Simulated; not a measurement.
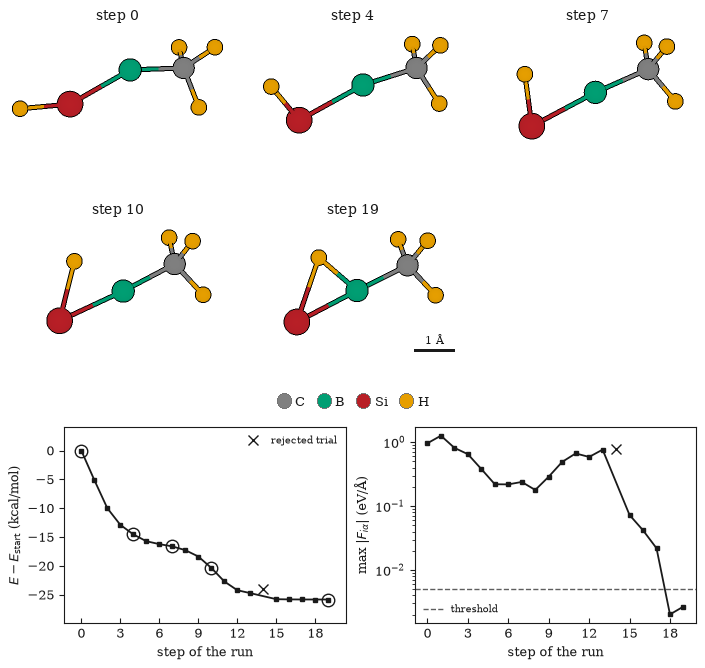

Frames of a relaxation of CH4BSi (multiplicity 2), marked on the history of the run. A ball-and-stick model, seen at a tilt.

Method: UKS PBE0-D4/def2-TZVP.

The input:
```yaml
crystal:
  periodic: [false, false, false]
  atoms:
    - {symbol: C, position_ang: [-0.855910, 0.743030, -0.295280]}
    - {symbol: B, position_ang: [0.430200, 0.048490, 0.277340]}
    - {symbol: Si, position_ang: [1.423300, -1.428100, 0.424000]}
    - {symbol: H, position_ang: [-1.692050, 0.668860, 0.402650]}
    - {symbol: H, position_ang: [-0.713360, 1.807610, -0.488160]}
    - {symbol: H, position_ang: [-1.192080, 0.293630, -1.231310]}
    - {symbol: H, position_ang: [2.599900, -2.133520, 0.910760]}
basis:
  gaussian: {orbitals: def2-TZVP}
magnetization: {spin_polarized: true, initial_magnetization: 1}
hamiltonian: {xc: pbe0, dispersion: d4}
relax: {f_tol: 0.005, max_steps: 200}
```

Command:
```bash
dft run in.yaml --threads 2 --pin off --events-out ev --progress --plain --max-ram 4352MiB
```

> What happens along the run?

Over 18 accepted moves (19 points after the start) the energy falls by 25.8 kcal/mol. Largest force component: 0.96 eV/Å at the start, 0.0027 eV/Å at the end. The line search rejected the trial step at point 14 of the run. The atom that moves furthest after the best rigid fit is H7 (2.10 Å). Largest moves by element: H 2.10 Å, B 0.71 Å, Si 0.68 Å, C 0.31 Å. Near-neighbour distances that change, for instance: B2–H7 3.142 → 1.359 Å, Si3–H7 1.456 → 1.735 Å, B2–Si3 1.786 → 1.852 Å, C1–B2 1.570 → 1.543 Å. Among the angles between lasting bonds that change: B2–Si3–H7 151.4° → 44.4°, C1–B2–Si3 148.4° → 178.9°. Cost: 72 s on 2 threads of Arm Neoverse V2, on a shared host. From step 0 to 4: H7 moves most (0.71 Å), energy −14.5 kcal/mol. From step 4 to 7: H7 moves most (0.57 Å), energy −2.08 kcal/mol. From step 7 to 10: H7 moves most (0.58 Å), energy −3.73 kcal/mol. From step 10 to 19: H7 moves most (0.45 Å), energy −5.48 kcal/mol.
